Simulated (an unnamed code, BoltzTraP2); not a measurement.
## KLiBr2 (invented, CuAu-ordered zincblende type): deformation potentials from strained cells

Wanted: volume and shear deformation potentials of KLiBr2 (invented, CuAu-ordered zincblende type), with elastic constants from the same runs. The cell was relaxed beforehand at this level; its volume lies 0.3 % over that of the starting entry.

Calculated with the unnamed code; DFT PBE, scalar-relativistic, plane waves, PAW.

**1. Set-up**

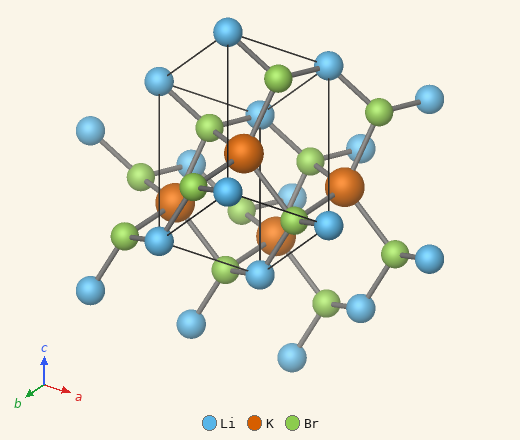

Start, viewed from a free direction; lithium blue, potassium orange, bromine green. 2×2×1 cells are drawn. Some periodic images of atoms are drawn too.

**2. Tight relaxation**

The runs that follow take small differences, which need a base closer to rest than an ordinary relaxation gives.

Input file input.yaml:

```yaml
crystal:
  lattice:
    - [4.5982090835, 0.0, 0.0]
    - [0.0, 4.5982090835, 0.0]
    - [0.0, 0.0, 6.9006520584]
  atoms:
    - { symbol: Li, position: [0.0, 0.0, 0.0] }
    - { symbol: K, position: [0.5, 0.5, 0.5] }
    - { symbol: Br, position: [0.0, 0.5, 0.1851791756] }
    - { symbol: Br, position: [0.5, 0.0, 0.8148208244] }
kpoints:
  mp_grid: { grid: [6, 6, 4] }
hamiltonian:
  xc: pbe
scf:
  occupations: { method: fixed }
output:
  forces: true
  stress: true
  eigenvalues: true
  write_density: true
  write_potential: true
  elf: true
  volumetric_format: npy
relax:
  adjacent_minimum: "off"
  f_tol: 0.001
  max_steps: 60
  cell: { stress_tol: 0.01 }
```

Command:

```sh
dft run input.yaml --threads 2 --pin off --max-ram 5120MiB --backend cpu --events-out ev --progress --plain --runs-dir out
```

Numbers of over 12 decimals in the logs are rounded to 6 here.

The program printed:

```text
Engine: dft, x86_64-unknown-linux-gnu
Pseudopotentials: kind: paw
Pseudopotential: Li, paw, valence charge 3, recommended cutoff 420 eV (normal), Li.paw
Pseudopotential: K, paw, valence charge 9, recommended cutoff 420 eV (normal), K.paw
Pseudopotential: Br, paw, valence charge 7, recommended cutoff 420 eV (normal), Br.paw
Functional definition: PBE
  parameter kappa = 0.804
[...]
F+E_penalty+E_count = -7315.17158240 eV   max|allowed force component| = 9.284e-4 eV/Å   (the final SCF, on the basis selected at the relaxed cell)
  cell:  # Å, volume = 145.8156 Å³
    - [4.597643, 0, 0]
    - [0, 4.597643, 0]
    - [0, 0, 6.898162]
  atoms:
    - { symbol: Li, position: [0, 0, 0] }
    - { symbol: K, position: [0.5, 0.5, 0.500000] }
    - { symbol: Br, position: [0, 0.5, 0.184872] }
    - { symbol: Br, position: [0.5, 0.0, 0.815128] }
[key lines of the parts left out:]
SCF converged after 7 iterations
Free energy (F): -7315.171582 eV
Fermi energy:    -0.276212 eV
P = ⅓ Tr σ = -0.0009 GPa (-0.009 kbar)
```

Wall time 16 s (2 threads of AMD EPYC 7R43, shared host); peak memory 0.45 GiB; 31 s of CPU time.

Little changed from the start: no atom moved by 0.005 Å and no cell edge by 0.1 %.

This step gave:

```
free energy                         : -7315.1716 eV
pressure                            : -9.31e-4 GPa
energy per atom                     : -1828.7929 eV
volume per atom                     : 36.45 Å³
VBM k                               : 0, 0, -0.5
CBM k                               : 0, 0, 0
gap on the ground-state mesh        : 4.098 eV
direct gap on the ground-state mesh : 4.131 eV
```

**3. Effective masses**

Central differences along 13 directions give the curvature at each extremum. Two step lengths are used, which the caption names.

Input file input.yaml:

```yaml
crystal:
  lattice:
    - [4.5976434986, 0.0, 0.0]
    - [0.0, 4.5976434986, 0.0]
    - [0.0, 0.0, 6.8981623167]
  atoms:
    - { symbol: Li, position: [0.0, 0.0, 0.0] }
    - { symbol: K, position: [0.5, 0.5, 0.5] }
    - { symbol: Br, position: [0.0, 0.5, 0.184871845] }
    - { symbol: Br, position: [0.5, 0.0, 0.815128155] }
kpoints:
  mp_grid: { grid: [6, 6, 4] }
hamiltonian:
  xc: pbe
scf:
  occupations: { method: gaussian, width: 0.01 }
  n_extra_bands: 10
output:
  eigenvalues: true
  eigenstates:
    kpoints:
      - [0.0, 0.0, 0.0]
      - [0.005853902, 0.0, 0.0]
      - [0.0, 0.005853902, 0.0]
      - [0.0, 0.0, 0.008783013]
      - [0.004139333, 0.004139333, 0.0]
      - [0.004139333, -0.004139333, 0.0]
      - [0.004139333, 0.0, 0.006210528]
      - [0.004139333, 0.0, -0.006210528]
      [... 151 more points cut here ...]
checkpoint:
  read: start.run
  write: ck
  compress: false
  write_wavefunctions: false
  write_every: 100000
```

The program printed:

```text
Warning: checkpoint.read: basis.xc_grid differs: saved 2, current 1 (points along each axis for each point of the dense box; where the key is left out runs that use forces, runs that use the stress, dielectric runs by a finite field, finite-displacement phonons, runs of phonons.displacement_patterns under a GGA or a meta-GGA, phonons by method: dfpt, dielectric runs by the response, runs on support functions, runs on [...]
[...]
--- Band table (eV; the first three rows and the last of 30) ---
  k-point 0: bands = [... 9 lower, -1.0039, -0.4989, -0.3093, -0.3093, 3.8212, 5.2890, 6.9155, 8.1507, ... 6 higher]
  k-point 1: bands = [... 9 lower, -1.0181, -0.6546, -0.2924, -0.2924, 4.2296, 5.4484, 6.8183, 7.8435, ... 6 higher]
  k-point 2: bands = [... 9 lower, -1.0317, -0.8579, -0.2762, -0.2762, 4.9062, 5.4342, 6.5332, 7.6209, ... 6 higher]
  k-point 29: bands = [... 9 lower, -1.0867, -0.8612, -0.8612, -0.5953, 6.1454, 6.1454, 6.3588, 8.4795, ... 6 higher]
[key lines of the parts left out:]
SCF converged after 3 iterations
Free energy (F): -7315.171775 eV
Fermi energy:    1.772508 eV
```

Wall time 28 s (2 threads); peak memory 0.57 GiB; 55 s of CPU time.

Numbers from this step:

```
free energy                         : -7315.1718 eV
gap                                 : 4.097 eV
gap on the ground-state mesh        : 4.097 eV
direct gap on the ground-state mesh : 4.130 eV
least direct gap at the extrema     : 4.130 eV
```

Principal masses from central differences at 0.008 and 0.03 1/Å; none where several bands meet, where no mass tensor could be fitted or where the gap at the point is too small for a parabola. Band extrema:

```tsv
band	point	k1	k2	k3	valleys in the zone	degeneracy	E - E_VBM (eV)	direct gap there (eV)	m1 (m_e)	m2 (m_e)	m3 (m_e)	DOS mass of one valley (m_e)	conductivity mass (m_e)	non-parabolicity (1/eV)
conduction	Γ	0	0	0	1	1	4.097	4.13	0.443	0.469	0.469	0.46	0.46	-
valence	Z	0	0	-0.5	1	2	0	5.182	-	-	-	-	-	-
valence	Γ-M 0.50	0.2502	0.2502	0	4	1	-0.0293	5.375	6.67	8.02	9.38	7.95	7.87	-
```

The refined gap is 4.097 eV, within a few meV of the value on the ground-state mesh.

**4. Strained cell: uniform, +0.5 %**

Uniform scaling of the cell gives the volume potentials and the stiffness against it.

The cell differs from the one that the last finished run ended in (a 4.598 → 4.621 Å, b 4.598 → 4.621 Å, c 6.898 → 6.933 Å).

Input file input.yaml:

```yaml
crystal:
  lattice:
    - [4.6206317161, 0.0, 0.0]
    - [0.0, 4.6206317161, 0.0]
    - [0.0, 0.0, 6.9326531283]
  atoms:
    - { symbol: Li, position: [0.0, 0.0, 0.0] }
    - { symbol: K, position: [0.5, 0.5, 0.5] }
    - { symbol: Br, position: [0.0, 0.5, 0.184871845] }
    - { symbol: Br, position: [0.5, 0.0, 0.815128155] }
kpoints:
  mp_grid: { grid: [4, 4, 4] }
hamiltonian:
  xc: pbe
scf:
  occupations: { method: gaussian, width: 0.01 }
  n_extra_bands: 8
output:
  forces: true
  stress: true
  eigenvalues: true
  eigenstates: { kpoints: [[0.0, 0.0, 0.0], [0.0, 0.0, 0.5]] }
  write_potential: true
  volumetric_format: npy
relax:
  adjacent_minimum: "off"
  f_tol: 0.002
  max_steps: 30
```

The program printed:

```text
[...]
k-point 17: bands = [... 9 lower, -1.1467, -0.9320, -0.9320, -0.6731, 6.0532, 6.0532, 6.2672, 8.3375, ... 4 higher]
--- Relaxed structure (2 steps of the walk, 2 accepted, 0 SCFs on fresh bases) ---
  F+E_penalty+E_count = -7315.17000035 eV   max|allowed force component| = 2.781e-5 eV/Å
  atoms:
    - { symbol: Li, position: [0, 0.0, 0] }
    - { symbol: K, position: [0.500000, 0.500000, 0.5] }
    - { symbol: Br, position: [0, 0.500000, 0.185337] }
    - { symbol: Br, position: [0.500000, 0.0, 0.814663] }
[key lines of the parts left out:]
SCF converged after 4 iterations
Free energy (F): -7315.170000 eV
Fermi energy:    1.677500 eV
P = ⅓ Tr σ = -0.1922 GPa (-1.922 kbar)
```

Run time: 6.5 s. Hardware: 2 threads; peak memory 0.43 GiB.

No atom moved by 0.005 Å in the relaxation.

A gap read on the k-mesh alone can miss the band edges.

From the run's Fermi level; bands 1 to 13 are filled. Levels at the listed points:

```tsv
k1	k2	k3	band 11 (eV)	band 12 (eV)	band 13 (eV)	band 14 (eV)	band 15 (eV)	band 16 (eV)
0	0	0	-2.256	-2.07	-2.07	2.039	3.531	5.146
0	0	0.5	-2.607	-2.039	-2.039	3.116	3.632	4.774
```

The pressure is -0.19 GPa.

**5. Strained cell: uniform, -0.5 %**

The opposite sign, so that central differences cancel the even orders.

The cell differs from the one that the last finished run ended in (a 4.621 → 4.575 Å, b 4.621 → 4.575 Å, c 6.933 → 6.864 Å).

input.yaml, as its differences from that of step 4:

```diff
@@ -2,5 +2,5 @@
   lattice:
-    - [4.6206317161, 0.0, 0.0]
-    - [0.0, 4.6206317161, 0.0]
-    - [0.0, 0.0, 6.9326531283]
+    - [4.5746552811, 0.0, 0.0]
+    - [0.0, 4.5746552811, 0.0]
+    - [0.0, 0.0, 6.8636715051]
   atoms:
```

The program printed:

```text
[...]
Crystal: 4 atoms, lattice volume = 143.639 Å³
Basis set: ecut = 420 eV, 2807 PW (Γ), exchange–correlation on 64×64×96 points (8 copies of the dense FFT grid, shifted against one another)
Bands: 21, of which v1, the nominal top of the filled ones, is band 13 counted from 1 (12 counted from 0)
Symmetry: 8 space group operations
[...]
k-point 17: bands = [... 9 lower, -1.0249, -0.7886, -0.7886, -0.5157, 6.2395, 6.2395, 6.4530, 8.6250, ... 4 higher]
--- Relaxed structure (2 steps of the walk, 2 accepted, 0 SCFs on fresh bases) ---
  F+E_penalty+E_count = -7315.16994078 eV   max|allowed force component| = 5.795e-4 eV/Å
  atoms:
    - { symbol: Li, position: [0, 0.0, 0.0] }
    - { symbol: K, position: [0.5, 0.5, 0.5] }
    - { symbol: Br, position: [0, 0.5, 0.184458] }
    - { symbol: Br, position: [0.5, 0.0, 0.815542] }
[key lines of the parts left out:]
SCF converged after 4 iterations
Free energy (F): -7315.169941 eV
Fermi energy:    1.870136 eV
P = ⅓ Tr σ = 0.2070 GPa (2.070 kbar)
```

It took 6 s on 2 threads; peak memory 0.42 GiB.

Hardly anything moved in the relaxation; the energy changed by under 0.2 meV an atom.

From the run's Fermi level; bands 1 to 13 are filled. Levels at the listed points:

```tsv
k1	k2	k3	band 11 (eV)	band 12 (eV)	band 13 (eV)	band 14 (eV)	band 15 (eV)	band 16 (eV)
0	0	0	-2.287	-2.094	-2.094	2.058	3.501	5.139
0	0	0.5	-2.655	-2.059	-2.059	3.152	3.691	4.746
```

The pressure is 0.21 GPa.

**6. Strained cell: along x, +0.5 %**

A stretch along x gives the potentials and stresses for that axis.

The cell differs from the one that the last finished run ended in (a 4.575 → 4.621 Å, b 4.575 → 4.598 Å, c 6.864 → 6.898 Å).

input.yaml, as its differences from that of step 5:

```diff
@@ -2,5 +2,5 @@
   lattice:
-    - [4.5746552811, 0.0, 0.0]
-    - [0.0, 4.5746552811, 0.0]
-    - [0.0, 0.0, 6.8636715051]
+    - [4.6206317161, 0.0, 0.0]
+    - [0.0, 4.5976434986, 0.0]
+    - [0.0, 0.0, 6.8981623167]
   atoms:
```

The program printed:

```text
[...]
Crystal: 4 atoms, lattice volume = 146.545 Å³
Basis set: ecut = 420 eV, 2871 PW (Γ), exchange–correlation on 64×64×96 points (8 copies of the dense FFT grid, shifted against one another)
Bands: 21, of which v1, the nominal top of the filled ones, is band 13 counted from 1 (12 counted from 0)
Symmetry: 4 space group operations
[...]
k-point 26: bands = [... 9 lower, -1.1080, -0.8903, -0.8786, -0.6190, 6.1137, 6.1223, 6.3313, 8.4373, ... 4 higher]
--- Relaxed structure (3 steps of the walk, 3 accepted, 0 SCFs on fresh bases) ---
  F+E_penalty+E_count = -7315.17113701 eV   max|allowed force component| = 1.591e-3 eV/Å
  atoms:
    - { symbol: Li, position: [0.0, 0.0, -0.000169562] }
    - { symbol: K, position: [0.5, 0.5, 0.499430] }
    - { symbol: Br, position: [0.0, 0.5, 0.185247] }
    - { symbol: Br, position: [0.5, 0.0, 0.815493] }
[key lines of the parts left out:]
SCF converged after 4 iterations
Free energy (F): -7315.171137 eV
Fermi energy:    1.744734 eV
P = ⅓ Tr σ = -0.0628 GPa (-0.628 kbar)
```

Run time: 13 s. Hardware: 2 threads; peak memory 0.44 GiB.

Hardly anything moved in the relaxation; the energy changed by under 0.2 meV an atom.

From the run's Fermi level; bands 1 to 13 are filled. Levels at the listed points:

```tsv
k1	k2	k3	band 11 (eV)	band 12 (eV)	band 13 (eV)	band 14 (eV)	band 15 (eV)	band 16 (eV)
0	0	0	-2.27	-2.092	-2.074	2.042	3.518	5.141
0	0	0.5	-2.627	-2.059	-2.042	3.129	3.65	4.769
```

**7. Strained cell: along x, -0.5 %**

The same strain reversed: the difference of the two runs gives the linear term.

The cell differs from the one that the last finished run ended in (a 4.621 → 4.575 Å).

input.yaml, as its differences from that of step 6:

```diff
@@ -2,3 +2,3 @@
   lattice:
-    - [4.6206317161, 0.0, 0.0]
+    - [4.5746552811, 0.0, 0.0]
     - [0.0, 4.5976434986, 0.0]
```

The program printed:

```text
[...]
Crystal: 4 atoms, lattice volume = 145.087 Å³
Basis set: ecut = 420 eV, 2847 PW (Γ), exchange–correlation on 64×64×96 points (8 copies of the dense FFT grid, shifted against one another)
Bands: 21, of which v1, the nominal top of the filled ones, is band 13 counted from 1 (12 counted from 0)
Symmetry: 4 space group operations
[...]
--- Relaxed structure (3 steps of the walk, 3 accepted, 0 SCFs on fresh bases) ---
  F+E_penalty+E_count = -7315.17110491 eV   max|allowed force component| = 1.192e-3 eV/Å
  atoms:
    - { symbol: Li, position: [0.0, 0.0, 0.000352014] }
    - { symbol: K, position: [0.500000, 0.5, 0.500434] }
    - { symbol: Br, position: [0.0, 0.5, 0.184528] }
    - { symbol: Br, position: [0.500000, 0.0, 0.814686] }
[key lines of the parts left out:]
SCF converged after 4 iterations
Free energy (F): -7315.171105 eV
Fermi energy:    1.808796 eV
P = ⅓ Tr σ = 0.0647 GPa (0.647 kbar)
```

It took 12 s on 2 threads; peak memory 0.44 GiB; 23 s of CPU time.

Hardly anything moved in the relaxation; the energy changed by under 0.2 meV an atom.

From the run's Fermi level; bands 1 to 13 are filled. Levels at the listed points:

```tsv
k1	k2	k3	band 11 (eV)	band 12 (eV)	band 13 (eV)	band 14 (eV)	band 15 (eV)	band 16 (eV)
0	0	0	-2.28	-2.096	-2.081	2.047	3.507	5.137
0	0	0.5	-2.642	-2.062	-2.047	3.131	3.665	4.745
```

(Part 1 of 2 ends here.)

[Launcher and loader lines and one remark on files are left out of these logs.]

[Logs are printed without paths, hosts, clocks, repeated set-up lines and the standing remarks that a program may print on its own settings, such as how far it seeks lower states.]

[Hosts, paths, dates, database ids (printed as entryN), source tags and the programs' standing remarks are cut or masked in the printed files.]
